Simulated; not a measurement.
# AsI: one candidate of a structure search

Where does this trial cell of AsI go when cell and atoms are let free?

Method: DFT PBE, scalar-relativistic, plane waves, PAW.

### Step 1. The structure to begin with

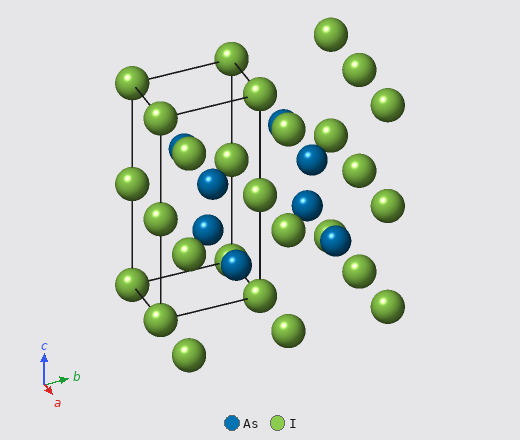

The starting structure, seen slightly off an axis (arsenic blue, iodine green). 2×2×1 cells are drawn. Atoms on the faces are drawn again on the opposite ones.

Coordinates:

```
As I
1.0
     4.55693    0.00000    0.00000
    -2.27846    3.94642    0.00000
     0.00000    0.00000    7.10954
As I
2 2
Direct
  0.33333 0.66667 0.25000
  0.66667 0.33333 0.75000
  0.00000 0.00000 0.00000
  0.00000 0.00000 0.50000
```

Recipe of the guess: species swapped into a database cell of CrTe (P6_3/mmc, No. 194), with I on the Cr sites and As on the Te sites. The dimensions are guesses.

### Step 2. The guess as it stands, on a coarse mesh

input.yaml reads:

```yaml
crystal:
  lattice:
    - [4.55692759, 0.0, 0.0]
    - [-2.27846379, 3.94641506, 0.0]
    - [0.0, 0.0, 7.10953968]
  atoms:
    - { symbol: As, position: [0.33333333, 0.66666667, 0.25] }
    - { symbol: As, position: [0.66666667, 0.33333333, 0.75] }
    - { symbol: I, position: [0.0, 0.0, 0.0] }
    - { symbol: I, position: [0.0, 0.0, 0.5] }
basis:
  ecutwfc: 420
kpoints:
  mp_grid: { grid: [6, 6, 4] }
hamiltonian:
  xc: pbe
scf:
  occupations: { method: gaussian, width: 0.1 }
  lower_state_search: "off"
output:
  forces: true
  stress: true
  eigenvalues: true
```

Command:

```sh
> dft run input.yaml --threads 1 --pin off --max-ram 2048MiB --backend cpu --events-out ev --progress --plain --runs-dir out
```

Output (excerpt; [...] marks lines left out):

```text
Warning: RAYON_NUM_THREADS=1 ignored (pool sized by the plan → 1); use --threads N
[...]
Pseudopotentials: kind: paw
Pseudopotential: As, paw, valence charge 15, recommended cutoff 420 eV (normal), As.paw
Pseudopotential: I, paw, valence charge 17, recommended cutoff 420 eV (normal), I.paw
Functional definition: PBE
[...]
Crystal: 4 atoms, lattice volume = 127.855 Å³
Basis set: ecut = 420 eV, 2489 PW (Γ), exchange–correlation on 64×64×96 points (8 copies of the dense FFT grid, shifted against one another)
Bands: 39, of which v1, the nominal top of the filled ones, is band 32 counted from 1 (31 counted from 0)
Symmetry: 24 space group operations
Space group: P63/mmc (ITA 194), of the structure as read, at distance tolerance 5.0e-5 Å
k-points: 21 of 144
[...]
SCF iter   1: F=—  HF=-24735.236379 eV  |F-HF|=—  |Δ(HF+E_count)|=         —  Δρ=1.43e-3  dr2=2.93e-3  ethr=1.77e-3  ⟨swp⟩=8.0  Hψ=3571  notcnv=0
[...]
SCF iter   7: F=-24735.235531 eV  HF=-24735.235531 eV  |F-HF|=5.12e-9  |Δ(HF+E_count)|=   6.93e-8  Δρ=2.47e-6  dr2=1.12e-8  ethr=1.56e-10  ⟨swp⟩=4.7  Hψ=2761  notcnv=0
[...]
SCF converged after 7 iterations
Free energy (F): -24735.235531 eV
[...]
E sigma→0 (E₀):  -24735.223095 eV
Entropy (-TS):   -0.024873 eV (-6.218 meV/atom)
Fermi energy:    7.692650 eV
[...]
--- Forces (eV/Å), atoms counted from 1 ---
  atom   1  As     0.00000000    -0.00000000     0.00000000
  atom   2  As    -0.00000000     0.00000000     0.00000000
  atom   3  I     -0.00000000     0.00000000     0.00000000
  atom   4  I      0.00000000     0.00000000     0.00000000
[...]
--- Stress (GPa, compression-positive) ---
       -4.124821      -0.000000       0.000000
        0.000000      -4.124821       0.000000
        0.000000       0.000000       3.087086
  P = ⅓ Tr σ = -1.7209 GPa (-17.209 kbar)
--- Band table (eV; the first three rows and the last of 21) ---
[...]
```

Wall time 5.2 s (1 thread of Arm Neoverse V2, shared host); peak memory 0.4 GiB.

Read-out: pressure -1.7 GPa, largest force 0.00 eV/Å, gap on this mesh none (metal). The coarse relaxation is skipped.

### Step 3. Final relaxation

input.yaml, as its differences from that of step 2:

```diff
@@ -13,3 +13,3 @@
 kpoints:
-  mp_grid: { grid: [6, 6, 4] }
+  mp_grid: { grid: [12, 12, 8] }
 hamiltonian:
@@ -18,3 +18,2 @@
   occupations: { method: gaussian, width: 0.1 }
-  lower_state_search: "off"
 output:
@@ -23 +22,6 @@
   eigenvalues: true
+relax:
+  adjacent_minimum: "off"
+  f_tol: 0.01
+  max_steps: 80
+  cell: { stress_tol: 0.05 }
```

Command:

```sh
> dft run input.yaml --threads 1 --pin off --max-ram 2048MiB --backend cpu --events-out ev --progress --plain --runs-dir out
```

Output:

```text
Warning: RAYON_NUM_THREADS=1 ignored (pool sized by the plan → 1); use --threads N
Engine: dft, aarch64-unknown-linux-gnu
[... 4 set-up lines as earlier in the session ...]
  parameter kappa = 0.804
  parameter beta = 0.06672455060314922
  exchange = pbe_x(kappa = kappa, mu = beta*pi^2/3)
  correlation = pbe_c(beta = beta)
Crystal: 4 atoms, lattice volume = 127.855 Å³
Basis set: ecut = 420 eV, 2489 PW (Γ), exchange–correlation on 64×64×96 points (8 copies of the dense FFT grid, shifted against one another)
Bands: 39, of which v1, the nominal top of the filled ones, is band 32 counted from 1 (31 counted from 0)
[... 2 set-up lines as earlier in the session ...]
k-points: 95 of 1152
Non-local potential: As, projectors of the file, l = 0: 2, l = 1: 2, l = 2: 3, l = 3: 1
Non-local potential: I, projectors of the file, l = 0: 2, l = 1: 2, l = 2: 2, l = 3: 2
PAW form: soft (Blöchl's): semilocal exchange-correlation on the pseudo side does not see the compensation charge
PAW one-centre angular grid: As, 590 points (default); XC on 64 Gauss nodes
PAW one-centre angular grid: I, 590 points (default); XC on 64 Gauss nodes
Initial density: superposition of atomic densities (neutral atoms: chi_scale 0, normalization atom), corrected by the library's trained network
Initial wavefunctions: pseudopotential atomic-orbital guess
Functional: x = pbe(κ = 0.804, μ = 0.2195149727645171), c = pbe(β = 0.06672455060314922)
SCF iter   1: F=—  HF=-24735.250874 eV  |F-HF|=—  |Δ(HF+E_count)|=         —  Δρ=1.33e-3  dr2=2.32e-3  ethr=1.77e-3  ⟨swp⟩=8.2  Hψ=16245  notcnv=0
preconditioner: auto → LDOS  [metal: Δε(μ)=0.004 eV  Ē_g=9.001 eV  σ=0.100 eV  W_gap=0.02  n_scr=34 (ndim 8)  ℏωp=16.1 eV  f_vac=0.072  D(μ)=3.26/eV (n_scr^D=22)  β→1.0]
SCF iter   2: F=—  HF=-24735.250200 eV  |F-HF|=—  |Δ(HF+E_count)|=   6.74e-4  Δρ=3.97e-4  dr2=2.70e-4  ethr=3.62e-6  ⟨swp⟩=2.1  Hψ=7565  notcnv=0  defer=2
SCF iter   3: F=—  HF=-24735.250151 eV  |F-HF|=—  |Δ(HF+E_count)|=   4.88e-5  Δρ=2.29e-4  dr2=6.02e-5  ethr=4.22e-7  ⟨swp⟩=2.0  Hψ=6586  notcnv=0  defer=2
SCF iter   4: F=—  HF=-24735.250113 eV  |F-HF|=—  |Δ(HF+E_count)|=   3.83e-5  Δρ=2.85e-5  dr2=1.48e-6  ethr=9.40e-8  ⟨swp⟩=2.0  Hψ=6559  notcnv=0  defer=2
SCF iter   5: F=—  HF=-24735.250114 eV  |F-HF|=—  |Δ(HF+E_count)|=   9.92e-7  Δρ=7.98e-6  dr2=8.33e-8  ethr=2.31e-9  ⟨swp⟩=2.0  Hψ=5661  notcnv=0  defer=2
SCF iter   6: F=-24735.250114 eV  HF=-24735.250114 eV  |F-HF|=2.73e-8  |Δ(HF+E_count)|=   1.86e-8  Δρ=3.20e-6  dr2=2.43e-8  ethr=1.30e-10  ⟨swp⟩=9.7  Hψ=16746  notcnv=0
SCF 1 converged in 6 iterations: F = -24735.250114 eV  dr2 = 2.43e-8
relax step   1: F+E_penalty+E_count = -24735.25011392 eV  Δ(F+E_penalty+E_count) = +0.000e0 eV  max|allowed force component| = 2.197e-17 eV/Å  Δτ_max = 0.0000 Å  P = -1.698 GPa  Ω = 127.855 Å³  (6 SCF iters, dr2 threshold 1.00e-7 eV, accepted)
Crystal: 4 atoms, lattice volume = 121.639 Å³
Basis set: ecut = 420 eV, 2371 PW (Γ), exchange–correlation on 64×64×96 points (8 copies of the dense FFT grid, shifted against one another)
Initial density: handed on by an earlier stage of this run
Initial wavefunctions: those handed on with the density
iter 1 solved again at ethr=5.38e-5 eV; its pass at ethr=3.10e-3 eV (dr2=3.44e-2 eV) is discarded
SCF iter   1: F=—  HF=-24735.598903 eV  |F-HF|=—  |Δ(HF+E_count)|=         —  Δρ=3.63e-3  dr2=3.41e-2  ethr=5.38e-5  ⟨swp⟩=1.6  Hψ=22410  notcnv=0
preconditioner: auto → LDOS  [metal: Δε(μ)=0.018 eV  Ē_g=9.170 eV  σ=0.100 eV  W_gap=0.10  n_scr=34 (ndim 8)  ℏωp=16.5 eV  f_vac=0.054  D(μ)=3.58/eV (n_scr^D=22)  β→1.0]
SCF iter   2: F=—  HF=-24735.589897 eV  |F-HF|=—  |Δ(HF+E_count)|=   9.01e-3  Δρ=1.18e-3  dr2=2.30e-3  ethr=5.33e-5  ⟨swp⟩=2.0  Hψ=4846  notcnv=0
SCF iter   3: F=—  HF=-24735.589913 eV  |F-HF|=—  |Δ(HF+E_count)|=   1.55e-5  Δρ=3.80e-4  dr2=3.36e-4  ethr=3.60e-6  ⟨swp⟩=2.0  Hψ=5796  notcnv=0
SCF iter   4: F=—  HF=-24735.589784 eV  |F-HF|=—  |Δ(HF+E_count)|=   1.29e-4  Δρ=9.82e-5  dr2=7.94e-6  ethr=5.25e-7  ⟨swp⟩=2.0  Hψ=5820  notcnv=0
SCF iter   5: F=—  HF=-24735.589766 eV  |F-HF|=—  |Δ(HF+E_count)|=   1.86e-5  Δρ=3.79e-5  dr2=1.50e-6  ethr=1.24e-8  ⟨swp⟩=2.1  Hψ=6050  notcnv=0
SCF iter   6: F=-24735.589767 eV  HF=-24735.589767 eV  |F-HF|=2.87e-8  |Δ(HF+E_count)|=   1.37e-6  Δρ=7.28e-6  dr2=5.64e-8  ethr=6.25e-10  ⟨swp⟩=7.9  Hψ=17448  notcnv=0
SCF 2 converged in 6 iterations: F = -24735.589767 eV  dr2 = 5.64e-8
relax step   2: F+E_penalty+E_count = -24735.58976706 eV  Δ(F+E_penalty+E_count) = -3.397e-1 eV  max|allowed force component| = 1.446e-17 eV/Å  Δτ_max = 0.0000 Å  P = -0.810 GPa  Ω = 121.639 Å³  energy of the carried Pulay correction = +7.508e-4 eV  (6 SCF iters, dr2 threshold 4.00e-7 eV, accepted)
Crystal: 4 atoms, lattice volume = 115.885 Å³
Basis set: ecut = 420 eV, 2223 PW (Γ), exchange–correlation on 64×64×96 points (8 copies of the dense FFT grid, shifted against one another)
iter 1 solved again at ethr=3.29e-5 eV; its pass at ethr=3.10e-3 eV (dr2=2.11e-2 eV) is discarded
SCF iter   1: F=—  HF=-24735.770099 eV  |F-HF|=—  |Δ(HF+E_count)|=         —  Δρ=2.97e-3  dr2=2.02e-2  ethr=3.29e-5  ⟨swp⟩=1.9  Hψ=23499  notcnv=0
preconditioner: auto → LDOS  [metal: Δε(μ)=0.037 eV  Ē_g=9.336 eV  σ=0.100 eV  W_gap=0.21  n_scr=36 (ndim 8)  ℏωp=16.9 eV  f_vac=0.032  D(μ)=2.29/eV (n_scr^D=10)  β→1.0]
SCF iter   2: F=—  HF=-24735.764619 eV  |F-HF|=—  |Δ(HF+E_count)|=   5.48e-3  Δρ=8.21e-4  dr2=5.99e-4  ethr=3.16e-5  ⟨swp⟩=2.0  Hψ=4734  notcnv=0
SCF iter   3: F=—  HF=-24735.764682 eV  |F-HF|=—  |Δ(HF+E_count)|=   6.31e-5  Δρ=1.48e-4  dr2=4.49e-5  ethr=9.36e-7  ⟨swp⟩=2.0  Hψ=6216  notcnv=0
SCF iter   4: F=—  HF=-24735.764666 eV  |F-HF|=—  |Δ(HF+E_count)|=   1.62e-5  Δρ=6.63e-5  dr2=6.51e-6  ethr=7.01e-8  ⟨swp⟩=2.0  Hψ=5837  notcnv=0
SCF iter   5: F=-24735.764660 eV  HF=-24735.764660 eV  |F-HF|=8.11e-9  |Δ(HF+E_count)|=   5.96e-6  Δρ=1.58e-5  dr2=3.79e-7  ethr=6.25e-10  ⟨swp⟩=6.8  Hψ=21874  notcnv=0
SCF 3 converged in 5 iterations: F = -24735.764660 eV  dr2 = 3.79e-7
relax step   3: F+E_penalty+E_count = -24735.76465982 eV  Δ(F+E_penalty+E_count) = -1.749e-1 eV  max|allowed force component| = 1.908e-17 eV/Å  Δτ_max = 0.0000 Å  P = +0.263 GPa  Ω = 115.885 Å³  energy of the carried Pulay correction = +1.480e-3 eV  (5 SCF iters, dr2 threshold 4.00e-7 eV, accepted)
[... 10 lines left out ...]
relax step   4: F+E_penalty+E_count = -24735.81113512 eV  Δ(F+E_penalty+E_count) = -4.648e-2 eV  max|allowed force component| = 8.674e-18 eV/Å  Δτ_max = 0.0000 Å  P = -0.243 GPa  Ω = 114.976 Å³  energy of the carried Pulay correction = +1.605e-3 eV  (5 SCF iters, dr2 threshold 4.00e-7 eV, accepted)
[... 9 lines left out ...]
relax step   5: F+E_penalty+E_count = -24735.81251193 eV  Δ(F+E_penalty+E_count) = -1.377e-3 eV  max|allowed force component| = 1.041e-17 eV/Å  Δτ_max = 0.0000 Å  P = +0.127 GPa  Ω = 113.667 Å³  energy of the carried Pulay correction = +1.776e-3 eV  (4 SCF iters, dr2 threshold 2.49e-7 eV, accepted)
[... 9 lines left out ...]
relax step   6: F+E_penalty+E_count = -24735.81259400 eV  Δ(F+E_penalty+E_count) = -8.207e-5 eV  max|allowed force component| = 8.963e-18 eV/Å  Δτ_max = 0.0000 Å  P = -0.004 GPa  Ω = 113.991 Å³  energy of the carried Pulay correction = +1.734e-3 eV  (5 SCF iters, dr2 threshold 6.51e-8 eV, accepted)
[... 12 lines left out ...]
relax step   7: F+E_penalty+E_count = -24735.81685122 eV  Δ(F+E_penalty+E_count) = -4.257e-3 eV  max|allowed force component| = 1.388e-17 eV/Å  Δτ_max = 0.0000 Å  P = +0.090 GPa  Ω = 113.991 Å³  stress off target by 2.80e-1 GPa  SCF on the basis re-selected at this cell (its energy is not comparable with the rows above)  (7 SCF iters)
[... 10 lines left out ...]
relax step   8: F+E_penalty+E_count = -24735.81754008 eV  Δ(F+E_penalty+E_count) = -6.889e-4 eV  max|allowed force component| = 1.706e-17 eV/Å  Δτ_max = 0.0000 Å  P = +0.023 GPa  Ω = 113.947 Å³  energy of the carried Pulay correction = +3.971e-6 eV  (4 SCF iters, dr2 threshold 1.96e-7 eV, accepted)
[... 9 lines left out ...]
relax step   9: F+E_penalty+E_count = -24735.81763948 eV  Δ(F+E_penalty+E_count) = -9.940e-5 eV  max|allowed force component| = 8.384e-18 eV/Å  Δτ_max = 0.0000 Å  P = +0.001 GPa  Ω = 113.893 Å³  energy of the carried Pulay correction = +1.000e-5 eV  (5 SCF iters, dr2 threshold 1.86e-8 eV, accepted)
iter 1 solved again at ethr=1.31e-7 eV; its pass at ethr=3.10e-3 eV (dr2=8.36e-5 eV) is discarded
SCF iter   1: F=—  HF=-24735.817088 eV  |F-HF|=—  |Δ(HF+E_count)|=         —  Δρ=1.78e-4  dr2=7.56e-7  ethr=1.31e-7  ⟨swp⟩=3.1  Hψ=26134  notcnv=0
preconditioner: auto → LDOS  [metal: Δε(μ)=0.010 eV  Ē_g=9.370 eV  σ=0.100 eV  W_gap=0.06  n_scr=36 (ndim 8)  ℏωp=17.0 eV  f_vac=0.012  D(μ)=2.29/eV (n_scr^D=10)  β→1.0]
SCF iter   2: F=—  HF=-24735.817629 eV  |F-HF|=—  |Δ(HF+E_count)|=   5.41e-4  Δρ=1.78e-6  dr2=7.17e-9  ethr=1.18e-9  ⟨swp⟩=2.0  Hψ=4743  notcnv=0
SCF iter   3: F=—  HF=-24735.817629 eV  |F-HF|=—  |Δ(HF+E_count)|=   1.14e-9  Δρ=5.82e-7  dr2=4.36e-10  ethr=1.12e-11  ⟨swp⟩=2.1  Hψ=5998  notcnv=0
SCF iter   4: F=—  HF=-24735.817629 eV  |F-HF|=—  |Δ(HF+E_count)|=  1.09e-10  Δρ=2.50e-7  dr2=8.08e-11  ethr=1.00e-12  ⟨swp⟩=8.1  Hψ=17629  notcnv=0
SCF iter   5: F=-24735.817629 eV  HF=-24735.817629 eV  |F-HF|=1.09e-11  |Δ(HF+E_count)|=  3.27e-11  Δρ=5.20e-8  dr2=2.77e-12  ethr=1.00e-12  ⟨swp⟩=4.9  Hψ=13377  notcnv=0
SCF 10 converged in 5 iterations: F = -24735.817629 eV  dr2 = 2.77e-12
relax step  10: F+E_penalty+E_count = -24735.81762880 eV  Δ(F+E_penalty+E_count) = +1.068e-5 eV  max|allowed force component| = 8.095e-18 eV/Å  Δτ_max = 0.0000 Å  P = +0.001 GPa  Ω = 113.893 Å³  stress off target by 5.69e-3 GPa  SCF on the basis re-selected at this cell (its energy is not comparable with the rows above)  (5 SCF iters)
basis re-selected at this cell: Δ(F+E_penalty+E_count) = +1.068e-5 eV, ΔP = -0.000 GPa vs the last step (what re-selecting the basis moved, of the pressure what is left beyond the Pulay correction that the steps carried, after the strain that the cell walked since its last selection, with what the two solves' SCF thresholds leave and, on support functions, any second-order correction that the steps lacked; it is no measure of the basis error at this ecutwfc). This SCF's stress stands 5.69e-3 GPa from its target on what of the cell is left free (relax.cell.stress_tol is 5.00e-2 GPa) and its largest allowed force component is 8.10e-18 eV/Å (relax.f_tol is 1.00e-2 eV/Å): within both
SCF converged after 5 iterations
Free energy (F): -24735.817629 eV
Harris-Foulkes:  -24735.817629 eV  (|F-HF|=1.09e-11)
Internal energy: -24735.806155 eV  (E = F + TS)
E sigma→0 (E₀):  -24735.811892 eV
Entropy (-TS):   -0.011474 eV (-2.868 meV/atom)
Fermi energy:    9.380504 eV
--- Per-component energies (eV) ---
  E_band       = -1197.751412
  E_kinetic    = 579.301915
  E_local      = -6910.670299  (includes V_loc(G=0)·N_el)
  E_nonlocal   = -1527.805449
  E_hartree    = 3715.549531
  E_xc         = -413.184712
  E_vxc        = -413.577450  (∫ρ·V_xc dr)
  E_paw        = -13295.202490  (= ΣΔE_a)
  E_vpaw       = -356.099084  (= ΣTr[D̂ρ^β])
  E_aug_tail   = -0.000013  (compensation charges beyond the density's cutoff)
  E_ewald      = -6883.794638
  E_smearing   = -0.011474  (= −TS)
  E_closure    = -0.000000  (closes the sum)
  Σ components = -24735.817629   (vs F -24735.817629, Δ=0.00e0)
--- Forces (eV/Å), atoms counted from 1 ---
  atom   1  As     0.00000000     0.00000000     0.00000000
  atom   2  As    -0.00000000     0.00000000    -0.00000000
  atom   3  I     -0.00000000     0.00000000     0.00000000
  atom   4  I      0.00000000     0.00000000     0.00000000
  max |Σ_I F_I| component: 4.63e-18 eV/Å
--- Stress (GPa, compression-positive) ---
       -0.001756      -0.000000       0.000000
       -0.000000      -0.001756      -0.000000
        0.000000      -0.000000       0.005688
  P = ⅓ Tr σ = 0.0007 GPa (0.007 kbar)
--- Band table (eV; the first three rows and the last of 95) ---
  k-point 0: bands = ["-36.9658", "-36.9649", "-36.9483", "-36.9483", "-36.9482", "-36.9482", "-36.9182", "-36.9182", "-36.9182", "-36.9182", "-26.7779", "-26.7778", "-26.7638", "-26.7638", "-26.7638", "-26.7638", "-26.7244", "-26.7244", "-26.7244", "-26.7244", "-5.6419", "-4.7916", "-2.0657", "0.2675", "4.7233", "6.6139", "6.6139", "7.3531", "7.3531", "7.3555", "9.0185", "9.1758", "9.1758", "10.5105", "10.5105", "11.7387", "12.8673", "15.6408", "15.6408"]
  k-point 1: bands = ["-36.9657", "-36.9649", "-36.9483", "-36.9483", "-36.9482", "-36.9482", "-36.9182", "-36.9182", "-36.9182", "-36.9182", "-26.7779", "-26.7778", "-26.7638", "-26.7638", "-26.7638", "-26.7638", "-26.7244", "-26.7244", "-26.7244", "-26.7244", "-5.6187", "-4.8407", "-1.9750", "0.1616", "4.8284", "6.6343", "6.6343", "7.2025", "7.3103", "7.3103", "9.1763", "9.2359", "9.2359", "10.4596", "10.4596", "11.6305", "12.9531", "15.7011", "15.7011"]
  k-point 2: bands = ["-36.9656", "-36.9650", "-36.9483", "-36.9483", "-36.9482", "-36.9482", "-36.9182", "-36.9182", "-36.9182", "-36.9182", "-26.7779", "-26.7778", "-26.7638", "-26.7638", "-26.7638", "-26.7638", "-26.7244", "-26.7244", "-26.7244", "-26.7244", "-5.5503", "-4.9676", "-1.7257", "-0.1226", "5.1116", "6.6943", "6.6943", "6.8470", "7.2003", "7.2003", "9.3969", "9.3969", "9.5446", "10.3176", "10.3176", "11.3399", "13.2069", "15.4312", "15.8782"]
  k-point 94: bands = ["-36.9645", "-36.9645", "-36.9486", "-36.9486", "-36.9486", "-36.9486", "-36.9173", "-36.9173", "-36.9173", "-36.9173", "-26.7772", "-26.7772", "-26.7642", "-26.7642", "-26.7641", "-26.7641", "-26.7238", "-26.7238", "-26.7237", "-26.7237", "-4.1791", "-4.1791", "-1.1425", "-1.1425", "3.6989", "3.6989", "4.6929", "4.6929", "5.9619", "5.9619", "7.4540", "7.4540", "10.8807", "10.8807", "11.6276", "11.6276", "16.2440", "16.2440", "16.4645"]
--- Relaxed structure (8 steps of the walk, 8 accepted, 2 SCFs on fresh bases) ---
  F+E_penalty+E_count = -24735.81762880 eV   max|allowed force component| = 8.095e-18 eV/Å   (the final SCF, on the basis selected at the relaxed cell)
  cell:  # Å, volume = 113.8931 Å³
    - [3.992642028800187, -2.529284156451174e-9, 0.0]
    - [-1.996321012209669, 3.457729426423045, 0.0]
    - [0.0, 0.0, 8.249849060540162]
  atoms:
    - { symbol: As, position: [0.33333333333333326, 0.6666666666666666, 0.25] }
    - { symbol: As, position: [0.6666666666666666, 0.3333333333333332, 0.75] }
    - { symbol: I, position: [4.662763851378175e-34, -4.002972308464169e-34, -6.490163028990581e-36] }
    - { symbol: I, position: [5.711449525064093e-34, -4.441427882773455e-34, 0.5] }
```

Run time: 3.3 min. Hardware: 1 thread of Arm Neoverse V2, shared host; peak memory 0.61 GiB.

Step by step:

```csv
step,E - E(step 1) (eV/cell),largest force component (eV/Å),pressure (GPa),volume (Å³)
1,0.0000,0.0000,-1.70,127.85
2,-0.3397,0.0000,-0.81,121.64
3,-0.5145,0.0000,0.26,115.88
4,-0.5610,0.0000,-0.24,114.98
5,-0.5624,0.0000,0.13,113.67
6,-0.5625,0.0000,0.00,113.99
7,-0.5667,0.0000,0.09,113.99
8,-0.5674,0.0000,0.02,113.95
9,-0.5675,0.0000,0.00,113.89
10,-0.5675,0.0000,0.00,113.89
```

Step 1 is the start. Steps 7, 10 each repeat the geometry before them on a plane-wave basis chosen anew, so the energy can jump there without any move.

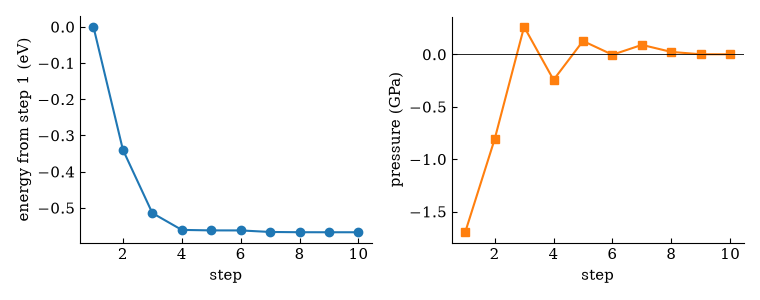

Energy and pressure along the relaxation.

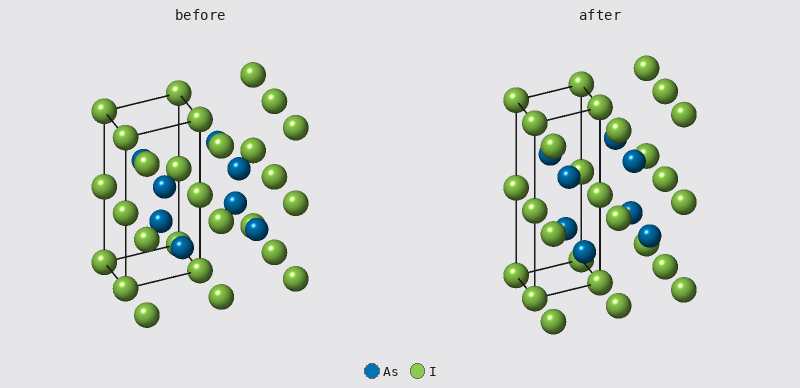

Before and after, at one scale.

|  | before | after | change |
| --- | --- | --- | --- |
| a (Å) | 4.557 | 3.993 | -12.4 % |
| b (Å) | 4.557 | 3.993 | -12.4 % |
| c (Å) | 7.110 | 8.250 | +16.0 % |
| volume (Å³/atom) | 31.96 | 28.47 | -10.9 % |
| shortest distance (Å) | 3.175 | 3.093 | -2.6 % |
| space group (0.01 Å) | P6_3/mmc | P6_3/mmc | same |

The run keeps the 24 symmetry operations of the start, so it could not have lowered the symmetry.

[end of part 1 of 2]
